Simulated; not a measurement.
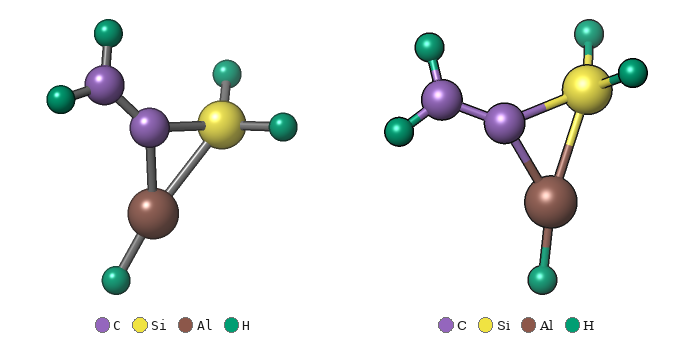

Simulated data, not a measurement (program: the program).

The same structure drawn twice, from different directions.

Q: Give the formula.

A: C₂H₅AlSi, 9 atoms: 2 carbon, 5 hydrogen, 1 aluminium and 1 silicon.

Q: How many atoms are distinct by symmetry?

A: 9: 1 C, 1 C, 1 Si, 1 Al, 1 H, 1 H, 1 H, 1 H, 1 H.

Timing: the PBE0-D4/def2-TZVP run behind this (9 atoms in its input) took 25 s on 2 threads of Intel Xeon Platinum 8559C. The host was shared with other jobs. The program was a development build.
